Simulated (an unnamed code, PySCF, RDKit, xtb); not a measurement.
**Isomers of SnH3I, a sample narrowed down**

Which of a sample of isomers of SnH3I is the most stable in the gas at 298.15 K, and what are its properties? The sample is small against all isomers, and the most stable one of this formula need not be in it.

The funnel: GFN2-xTB relaxations, single points with a density functional, relaxations at PBE0-D4/def2-SVP, harmonic vibrations, and a last energy at a higher level. All values are calculated.

## Step 1: Possible bonding patterns

Isomers were drawn by moving bonds and hydrogen atoms under normal valences; this is a sample, not all of them. O–O, O–halogen and N–halogen bonds and N–N–N chains are not drawn. That gives 1 candidate.

```
label     SMILES     spin
 c156  [SnH3][I]  singlet
```

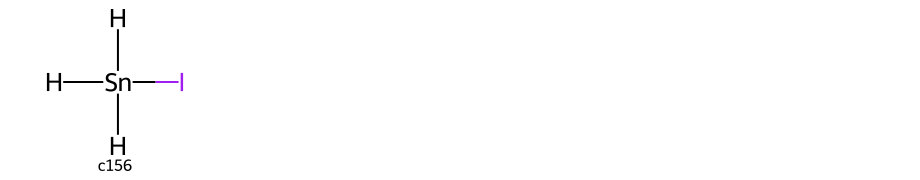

Structural formulas of the candidates.

Candidates are built by distance geometry, with a force field where one applies, in up to four conformers (letters a to d).

## Step 2: Cheap relaxation of all starts

All 2 starts are relaxed the same way. One of them, c156b (drawn by moving bonds, embedded by distance geometry and UFF), in full:

Contents of start.xyz:

```xyz
5
c156b
I     -2.116954     0.653676    -1.181949
Sn    -0.551594    -0.364926     0.804286
H      1.049608     0.249414     0.622187
H     -0.462603    -2.138452     0.591578
H     -1.194299     0.032388     2.372294
```

On the command line:

```
$ xtb start.xyz --gfn 2 --opt
```

The program printed (excerpt; [...] marks lines left out):

```text
* xtb version 6.7.1
[...]
          :  # basis functions                  23          :
[...]
          :  # electrons                        14          :
[...]
          :  Hamiltonian                  GFN2-xTB          :
[...]
          :  net charge                          0          :
          :  unpaired electrons                  0          :
[...]
   *** convergence criteria satisfied after 15 iterations ***
[...]
   *** GEOMETRY OPTIMIZATION CONVERGED AFTER 13 ITERATIONS ***
[...]
   *** convergence criteria satisfied after 3 iterations ***
[...]
         ::                     SUMMARY                     ::
         :::::::::::::::::::::::::::::::::::::::::::::::::::::
         :: total energy              -7.470637294161 Eh    ::
         :: gradient norm              0.000084635490 Eh/a0 ::
         :: HOMO-LUMO gap              4.668474432699 eV    ::
         ::.................................................::
         :: SCC energy                -7.487759803132 Eh    ::
         :: -> isotropic ES            0.002486399856 Eh    ::
         :: -> anisotropic ES          0.000225237760 Eh    ::
         :: -> anisotropic XC         -0.003897549303 Eh    ::
         :: -> dispersion             -0.002652279491 Eh    ::
         :: repulsion energy           0.017122508971 Eh    ::
         :: add. restraining           0.000000000000 Eh    ::
         :: total charge              -0.000000000000 e     ::
         :::::::::::::::::::::::::::::::::::::::::::::::::::::
[...]
         7        2.0000           -0.4189721             -11.4008 (HOMO)
         8                         -0.2474089              -6.7323 (LUMO)
[...]
     #   Z          covCN         q      C6AA      α(0)
     1  53          0.875    -0.142   382.323    33.754
     2  50          3.673     0.135   328.263    33.056
     3   1          0.933     0.002     3.016     2.715
     4   1          0.933     0.002     3.018     2.717
     5   1          0.933     0.002     3.020     2.717
[...]
     #   Z sym  total        # sym  WBO       # sym  WBO       # sym  WBO
 ---------------------------------------------------------------------------
     1  53      1.218 --     2      0.991
     2  50      3.111 --     1      0.991     5      0.707     4      0.707
                             3      0.707
     3   1      1.000 --     2      0.707     4      0.109     5      0.109
     4   1      1.000 --     2      0.707     3      0.109     5      0.109
     5   1      1.000 --     2      0.707     3      0.109     4      0.109
 ---------------------------------------------------------------------------
[...]
molecular dipole:
                 x           y           z       tot (Debye)
 q only:        0.419      -0.276       0.514
   full:        1.095      -0.720       1.344       4.770
molecular quadrupole (traceless):
[...]
          | TOTAL ENERGY               -7.470637294161 Eh   |
          | GRADIENT NORM               0.000084635490 Eh/α |
          | HOMO-LUMO GAP               4.668474432699 eV   |
           -------------------------------------------------
[...]
```

## Step 3: Distinct minima at GFN2-xTB

2 of the 2 relaxations converged; 1 ended on a minimum already found. 1 distinct structure remains:

```
label  start  SMILES after     spin  energy (kcal/mol)
c156b  drawn     [SnH3][I]  singlet                0.0
```

## Step 4: Screening with a density functional

A choice of the minima (the low ones first, few conformers of a pattern, up to a cap) and the lowest that fell apart get a single point at r2SCAN-D4/def2-SVP on the tight-binding geometry, and one at HF/STO-3G for comparison. The lowest singlets are also tried as triplets at the same geometry (label ending in t). The first, c156b:

Contents of input.yaml:

```yaml
crystal:
  periodic: [false, false, false]
  atoms:
    - {symbol: I, position_ang: [-2.064650, 0.614470, -1.091088]}
    - {symbol: Sn, position_ang: [-0.518468, -0.403310, 0.809057]}
    - {symbol: H, position_ang: [1.001986, 0.259210, 0.617629]}
    - {symbol: H, position_ang: [-0.500531, -2.059390, 0.597089]}
    - {symbol: H, position_ang: [-1.194180, 0.021120, 2.275708]}
basis:
  gaussian: {orbitals: def2-SVP}
total_charge: 0
hamiltonian: {xc: {name: r2SCAN}, dispersion: d4}
scf: {lower_state_search: "off"}
output: {orbitals: {seedname: orbitals}}
```

On the command line:

```
$ dft run input.yaml --threads 2 --pin off --max-ram 5220MiB --events-out events.jsonl --progress --plain --runs-dir runs
```

The program printed:

```text
Warning: RAYON_NUM_THREADS=2 ignored (pool sized by the plan → 2); use --threads N
Functional definition: r2SCAN
  name "r2SCAN"
  parameter k0 = 0.174
  parameter k1 = 0.065
  parameter a1 = 4.9479
  exchange = r2scan_x(k0 = k0, k1 = k1, a1 = a1)
  correlation = r2scan_c
these checks for a lower state are left out or cut short: stability, starts, cluster_reference, orbital_swaps, neighbouring_geometries, increment
781 factors; their error is unknown
mean field evaluation 1: about -13986.4050 eV, gradient 1.1e1 eV
mean field evaluation 2: about -13986.6300 eV, gradient 7.4e0 eV
mean field evaluation 4: about -13986.7637 eV, gradient 6.1e-1 eV
mean field evaluation 8: about -13986.7594 eV, gradient 5.9e-3 eV
mean field -13986.75942877 eV, -514.0039284412 hartree, gradient 2.2e-6 eV, S^2 0.000000; 0 other end points of the search recorded, 0 dependent functions left out
reference -13986.75943863 eV, -514.0039288035 hartree; 25, 25 occupied and 42, 42 virtual orbitals, 781 factors
Total energy: -13986.78002165 eV, -514.0046852155 hartree
Checks for a lower state left out: stability, starts, cluster_reference, orbital_swaps, neighbouring_geometries, increment
```

Wall time 0.88 s (2 threads of Arm Neoverse V2, shared host).

Relative energies in kcal/mol, each column from its lowest structure that stays in one piece:

```
 label     SMILES     spin  GFN2-xTB  HF/STO-3G  r2SCAN-D4/def2-SVP
 c156b  [SnH3][I]  singlet       0.0        0.0                 0.0
c156bt  [SnH3][I]  triplet         –          –               111.3
```

## Step 5: Relaxing the best candidates

2 candidates are relaxed at PBE0-D4/def2-SVP (chosen among the lowest in one piece, with other spins of them). The first, c156b:

input.yaml: that of step 4 with these lines changed.

```diff
@@ -9,6 +9,10 @@
 basis:
-  gaussian: {orbitals: def2-SVP}
-total_charge: 0
-hamiltonian: {xc: {name: r2SCAN}, dispersion: d4}
-scf: {lower_state_search: "off"}
-output: {orbitals: {seedname: orbitals}}
+  gaussian:
+    orbitals: def2-SVP
+hamiltonian:
+  xc: pbe0
+  dispersion: d4
+scf:
+  lower_state_search: off
+relax:
+  f_tol: 0.003
```

On the command line:

```
$ dft run input.yaml --threads 2 --pin off --max-ram 5220MiB --events-out events.jsonl --progress --plain --runs-dir runs
```

The program printed (excerpt; [...] marks lines left out):

```text
Warning: RAYON_NUM_THREADS=2 ignored (pool sized by the plan → 2); use --threads N
[...]
Functional definition: PBE0
  name "PBE0"
[...]
906 factors; integrals over basis functions are off by at most 4.0e-4 eV
[...]
mean field -13981.93868032 eV, -513.8267692035 hartree, gradient 4.3e-6 eV, S^2 0.000000; 0 other end points of the search recorded, 0 dependent functions left out
[...]
reference -13981.93870706 eV, -513.8267701860 hartree; 25, 25 occupied and 42, 42 virtual orbitals, 906 factors
relax step   1: F+E_penalty+E_count = -13982.02368755 eV  Δ(F+E_penalty+E_count) = +0.000e0 eV  max|allowed force component| = 5.826e-1 eV/Å  Δτ_max = 0.0000 Å  (11 SCF iters, accepted)
[...]
relax step   4: F+E_penalty+E_count = -13982.06867227 eV  Δ(F+E_penalty+E_count) = -4.564e-5 eV  max|allowed force component| = 8.353e-3 eV/Å  Δτ_max = 0.0025 Å  (13 SCF iters, accepted)
[...]
relax step   5: F+E_penalty+E_count = -13982.06867776 eV  Δ(F+E_penalty+E_count) = -5.492e-6 eV  max|allowed force component| = 1.747e-3 eV/Å  Δτ_max = 0.0013 Å  (12 SCF iters, accepted)
Total energy: -13982.06870468 eV, -513.8315475104 hartree
Atom 0 at    -2.086287     0.628993    -1.117996 Å, force    -0.001388     0.000928    -0.001747 eV/Å
Atom 1 at    -0.513320    -0.407008     0.816133 Å, force    -0.000189     0.000130    -0.000314 eV/Å
Atom 2 at     1.038039     0.276597     0.610297 Å, force    -0.000282    -0.000753     0.001082 eV/Å
Atom 3 at    -0.501294    -2.099606     0.589437 Å, force     0.000556     0.000586     0.001155 eV/Å
Atom 4 at    -1.212982     0.033124     2.310525 Å, force     0.001303    -0.000891    -0.000175 eV/Å
Dipole moment:     0.265296    -0.174732     0.326247 e Å
Checks for a lower state left out: stability, starts, cluster_reference, orbital_swaps, neighbouring_geometries, increment
```

Wall time 6.3 s (2 threads of Arm Neoverse V2, shared host).

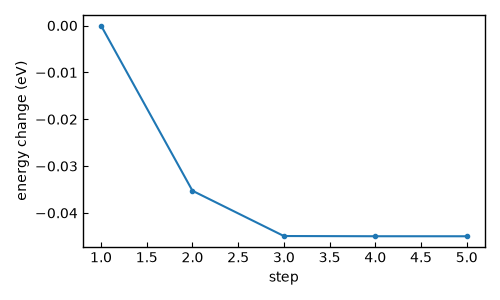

Energy along the run, all evaluated steps.

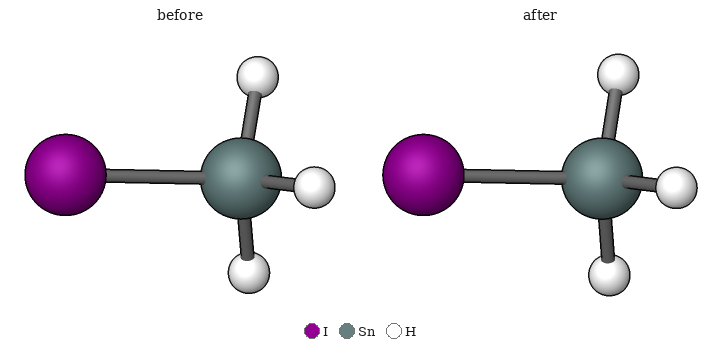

Before and after, at one scale.

After the run. Bond lengths: I1–Sn2 2.700 Å, Sn2–H3 1.708 Å, Sn2–H4 1.708 Å, Sn2–H5 1.708 Å. Angles: I1–Sn2–H3 106.8°, I1–Sn2–H4 106.8°, I1–Sn2–H5 106.8°, H3–Sn2–H4 112.0°, H3–Sn2–H5 112.0°, H4–Sn2–H5 112.0°.

## Step 6: After refinement

```
 label     spin  r2SCAN-D4/def2-SVP (kcal/mol)  PBE0-D4/def2-SVP, relaxed (kcal/mol)     time                          note
 c156b  singlet                            0.0                                   0.0    6.3 s                              
c156bt  triplet                          111.3                                  64.1  2.3 min  rearranged to [SnH2][H][I] ‡
```

‡ marks the bonded skeleton alone, with all bonds drawn single: no Lewis structure was assigned that passes a check against the bond lengths.

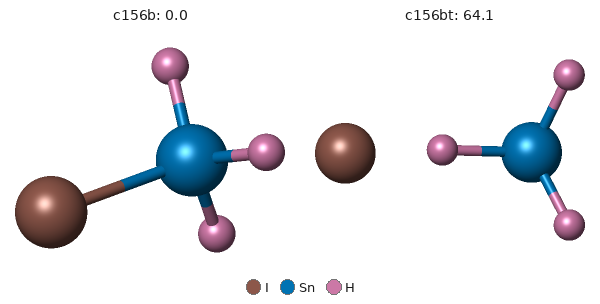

The relaxed structures, with energies at PBE0-D4/def2-SVP in kcal/mol.

## Step 7: Harmonic analysis of the finalists

The lowest few in one piece go on as finalists. Harmonic vibrations at PBE0-D4/def2-SVP test each finalist and give the zero-point energy and the thermal terms. The first, c156b:

Contents of input.yaml:

```yaml
crystal:
  periodic: [false, false, false]
  atoms:
    - {symbol: I, position_ang: [-2.086287, 0.628993, -1.117996]}
    - {symbol: Sn, position_ang: [-0.513320, -0.407008, 0.816133]}
    - {symbol: H, position_ang: [1.038039, 0.276597, 0.610297]}
    - {symbol: H, position_ang: [-0.501294, -2.099606, 0.589437]}
    - {symbol: H, position_ang: [-1.212982, 0.033124, 2.310525]}
basis:
  gaussian: {orbitals: def2-SVP}
scf: {lower_state_search: "off"}
phonons: {}
hamiltonian: {xc: pbe0, dispersion: d4}
magnetization: {spin_polarized: false}
```

On the command line:

```
$ dft run input.yaml --threads 2 --pin off --max-ram 5220MiB --events-out events.jsonl --progress --plain --runs-dir runs
```

The program printed (excerpt; [...] marks lines left out):

```text
Warning: RAYON_NUM_THREADS=2 ignored (pool sized by the plan → 2); use --threads N
[... 2 set-up lines as earlier in the session ...]
[...]
910 factors; integrals over basis functions are off by at most 3.0e-4 eV
[...]
mean field -13981.98463353 eV, -513.8284579528 hartree, gradient 3.3e-6 eV, S^2 0.000000; 0 other end points of the search recorded, 0 dependent functions left out
[...]
reference -13981.98466045 eV, -513.8284589419 hartree; 25, 25 occupied and 42, 42 virtual orbitals, 910 factors
[...]
910 factors; integrals over basis functions are off by at most 3.0e-4 eV
[...]
mean field -13981.98460054 eV, -513.8284567402 hartree, gradient 2.0e-6 eV, S^2 0.000000; 0 other end points of the search recorded, 0 dependent functions left out
[...]
reference -13981.98462745 eV, -513.8284577292 hartree; 25, 25 occupied and 42, 42 virtual orbitals, 910 factors
[...]
mean field -13981.98458833 eV, -513.8284562915 hartree, gradient 1.1e-6 eV, S^2 0.000000; 0 other end points of the search recorded, 0 dependent functions left out
[...]
reference -13981.98461524 eV, -513.8284572807 hartree; 25, 25 occupied and 42, 42 virtual orbitals, 910 factors
Total energy: -13982.06870556 eV, -513.8315475427 hartree
Atom 0 at    -2.086287     0.628993    -1.117996 Å, force    -0.001386     0.000927    -0.001746 eV/Å
Atom 1 at    -0.513320    -0.407008     0.816133 Å, force    -0.000186     0.000130    -0.000317 eV/Å
Atom 2 at     1.038039     0.276597     0.610297 Å, force    -0.000287    -0.000756     0.001082 eV/Å
Atom 3 at    -0.501294    -2.099606     0.589437 Å, force     0.000556     0.000590     0.001156 eV/Å
Atom 4 at    -1.212982     0.033124     2.310525 Å, force     0.001303    -0.000891    -0.000174 eV/Å
Dipole moment:     0.265296    -0.174732     0.326247 e Å
Vibrations: 207.88 455.77 455.81 688.92 713.36 713.60 1949.30 1961.57 1961.64 cm⁻¹, zero-point energy 0.564614 eV
Checks for a lower state left out: stability, starts, cluster_reference, orbital_swaps, neighbouring_geometries, increment
```

It took 32 s on 2 threads of Arm Neoverse V2, shared host.

## Step 8: Thermal terms of the finalists

At 298.15 K and 1 atm, ideal gas, rigid rotor and harmonic oscillator:

```
 label          SMILES     spin  point group  lowest mode (cm⁻¹)  zero-point (kcal/mol)  G − E (kcal/mol)
 c156b       [SnH3][I]  singlet          C3v                 208                   13.0              -4.8
c156bt  [SnH2][H][I] ‡  triplet           Cs                  46                   10.6             -10.0
```

‡ marks the bonded skeleton alone, with all bonds drawn single: no Lewis structure was assigned that passes a check against the bond lengths.

## Step 9: Energies at the top level

Each finalist gets a single point at CCSD(T)/def2-TZVP.

c156b, CCSD(T)/def2-TZVP:

input.yaml: that of step 7 with these lines changed.

```diff
@@ -9,6 +9,3 @@
 basis:
-  gaussian: {orbitals: def2-SVP}
-scf: {lower_state_search: "off"}
-phonons: {}
-hamiltonian: {xc: pbe0, dispersion: d4}
-magnetization: {spin_polarized: false}
+  gaussian: {orbitals: def2-TZVP}
+correlation: {method: ccsd_t, frozen_orbitals: {I: 4, Sn: 4, H: 0}}
```

On the command line:

```
$ dft run input.yaml --threads 2 --pin off --max-ram 5220MiB --events-out events.jsonl --progress --plain --runs-dir runs
```

The program printed (excerpt; [...] marks lines left out):

```text
Warning: RAYON_NUM_THREADS=2 ignored (pool sized by the plan → 2); use --threads N
Functional definition: HF
  name "HF"
[...]
1109 factors; integrals over basis functions are off by at most 9.7e-4 eV
[...]
mean field -13926.41066578 eV, -511.7861523073 hartree, gradient 9.3e-7 eV, S^2 0.000000; 0 other end points of the search recorded, 0 dependent functions left out
8 core orbitals not correlated: weight in the atoms' cores, before any rotation towards them, 1.000 or more for the frozen orbitals, at most 0.000 for the correlated occupied ones
reference -13926.41066578 eV, -511.7861523073 hartree; 17, 17 occupied and 93, 93 virtual orbitals, 1109 factors
second order -22.27261154 eV of doubles, -0.00000000 eV of singles
cycle   1  -21.17873232 eV  change     1.1e0 eV  update   9.8e-2
[...]
cycle   8  -21.79265208 eV  change   -2.2e-5 eV  update   2.7e-5
perturbative correction -0.50165906 eV, -0.0184356304 hartree
Total energy: -13948.70497692 eV, -512.6054531300 hartree
```

Run time: 18 s. Hardware: 2 threads of Arm Neoverse V2, shared host; peak memory 0.68 GiB.

## Step 10: c156bt at CCSD(T)/def2-TZVP

Contents of input.yaml:

```yaml
crystal:
  periodic: [false, false, false]
  atoms:
    - symbol: I
      position_ang: [-2.802405, 1.195561, -0.492059]
    - symbol: Sn
      position_ang: [0.084907, -0.676665, 0.495929]
    - symbol: H
      position_ang: [1.159442, 0.112568, 1.592451]
    - symbol: H
      position_ang: [-0.181582, -2.339644, 0.874571]
    - symbol: H
      position_ang: [-1.536205, 0.140280, 0.737502]
basis:
  gaussian:
    orbitals: def2-TZVP
magnetization:
  spin_polarized: true
  initial_magnetization: 2
correlation:
  method: ccsd_t
  frozen_orbitals: {I: 4, Sn: 4, H: 0}
scf:
  omitted_lower_state_checks: [cluster_reference]
```

On the command line:

```
$ dft run input.yaml --threads 2 --pin off --max-ram 5220MiB --events-out events.jsonl --progress --plain --runs-dir runs
```

The program printed (excerpt; [...] marks lines left out):

```text
Warning: RAYON_NUM_THREADS=2 ignored (pool sized by the plan → 2); use --threads N
[... 2 set-up lines as earlier in the session ...]
[...]
1108 factors; integrals over basis functions are off by at most 9.1e-4 eV
[...]
mean field -13923.81110301 eV, -511.6906201374 hartree, gradient 2.3e-6 eV, S^2 2.025038; 2 other end points of the search recorded, 0 dependent functions left out
8 core orbitals not correlated: weight in the atoms' cores, before any rotation towards them, 1.000 or more for the frozen orbitals, at most 0.000 for the correlated occupied ones
reference -13923.81110301 eV, -511.6906201374 hartree; 18, 16 occupied and 92, 94 virtual orbitals, 1108 factors
second order -21.71425468 eV of doubles, -0.00000000 eV of singles
cycle   1  -20.79555290 eV  change    9.2e-1 eV  update   1.0e-1
[...]
cycle  13  -21.42028018 eV  change   -3.0e-8 eV  update   1.5e-5
perturbative correction -0.47380414 eV, -0.0174119811 hartree
Total energy: -13945.70518733 eV, -512.4952128960 hartree
Checks for a lower state left out: cluster_reference
```

Run time: 85 s. Hardware: 2 threads of Arm Neoverse V2, shared host; peak memory 1.6 GiB.

## Step 11: Free energies and the winner

Energies in kcal/mol from c156b; G adds the thermal terms to the CCSD(T)/def2-TZVP energy.

```
 label          SMILES     spin  PBE0-D4/def2-SVP  HF/def2-TZVP  MP2/def2-TZVP  CCSD(T)/def2-TZVP     G  share at equilibrium     T1
 c156b       [SnH3][I]  singlet               0.0           0.0            0.0                0.0   0.0               100.0 %  0.011
c156bt  [SnH2][H][I] ‡  triplet              64.1          59.9           72.8               69.2  63.9               < 0.1 %  0.015
```

‡ marks the bonded skeleton alone, with all bonds drawn single: no Lewis structure was assigned that passes a check against the bond lengths.

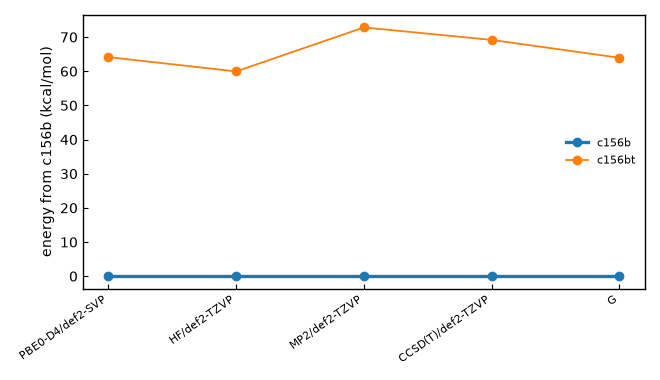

The finalists at each level, measured from c156b.

Lowest found: c156b, `[SnH3][I]`, a singlet of point group C3v. Bond lengths: I1–Sn2 2.700 Å, Sn2–H3 1.708 Å, Sn2–H4 1.708 Å, Sn2–H5 1.708 Å. Angles: I1–Sn2–H3 106.8°, I1–Sn2–H4 106.8°, I1–Sn2–H5 106.8°, H3–Sn2–H4 112.0°, H3–Sn2–H5 112.0°, H4–Sn2–H5 112.0°.

```xyz
5

I    -2.0863    0.6290   -1.1180
Sn   -0.5133   -0.4070    0.8161
H     1.0380    0.2766    0.6103
H    -0.5013   -2.0996    0.5894
H    -1.2130    0.0331    2.3105
```

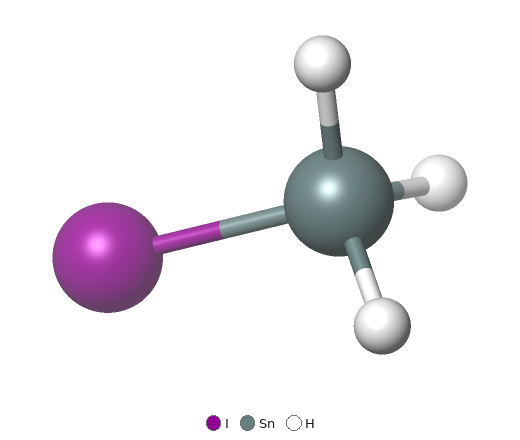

The lowest structure found, seen from a chosen angle (iodine purple, tin teal, hydrogen white).

## Step 12: Density, orbitals and dipole (PBE0/def2-TZVPD)

Contents of input.yaml:

```yaml
crystal:
  periodic: [false, false, false]
  atoms:
    - symbol: I
      position_ang: [-2.086287, 0.628993, -1.117996]
    - symbol: Sn
      position_ang: [-0.513320, -0.407008, 0.816133]
    - symbol: H
      position_ang: [1.038039, 0.276597, 0.610297]
    - symbol: H
      position_ang: [-0.501294, -2.099606, 0.589437]
    - symbol: H
      position_ang: [-1.212982, 0.033124, 2.310525]
basis:
  gaussian:
    orbitals: def2-TZVPD
hamiltonian:
  xc: {name: PBE0}
output: {forces: true, orbitals: {seedname: orbitals}}
```

On the command line:

```
$ dft run input.yaml --threads 2 --pin off --max-ram 5220MiB --events-out events.jsonl --progress --plain --runs-dir runs
```

The program printed (excerpt; [...] marks lines left out):

```text
Warning: RAYON_NUM_THREADS=2 ignored (pool sized by the plan → 2); use --threads N
[... 2 set-up lines as earlier in the session ...]
[...]
1100 factors; their error is unknown
[...]
mean field -13982.52938965 eV, -513.8484773709 hartree, gradient 1.7e-5 eV, S^2 0.000000; 0 other end points of the search recorded, 0 dependent functions left out
[...]
reference -13982.52942784 eV, -513.8484787743 hartree; 25, 25 occupied and 117, 117 virtual orbitals, 1100 factors
Total energy: -13982.52942784 eV, -513.8484787743 hartree
Atom 0 at    -2.086287     0.628993    -1.117996 Å, force     0.076472    -0.050419     0.094072 eV/Å
Atom 1 at    -0.513320    -0.407008     0.816133 Å, force    -0.039281     0.025786    -0.048273 eV/Å
Atom 2 at     1.038039     0.276597     0.610297 Å, force    -0.084232    -0.041363     0.016694 eV/Å
Atom 3 at    -0.501294    -2.099606     0.589437 Å, force     0.003139     0.093709     0.017814 eV/Å
Atom 4 at    -1.212982     0.033124     2.310525 Å, force     0.043903    -0.027713    -0.080307 eV/Å
Dipole moment:     0.245566    -0.161737     0.301985 e Å
```

It took 3.3 s on 2 threads of Arm Neoverse V2, shared host.

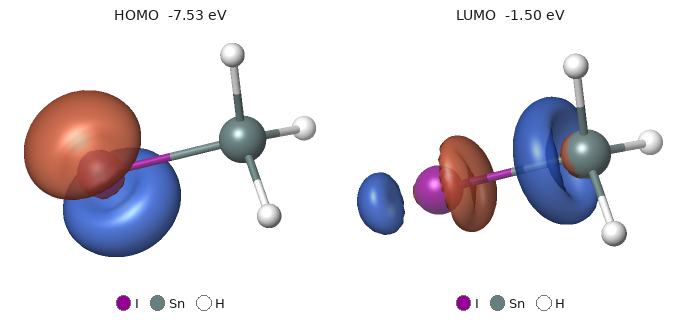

Frontier orbitals of this run, surfaces at ±0.2 Å^-3/2.

[end of part 1 of 2]
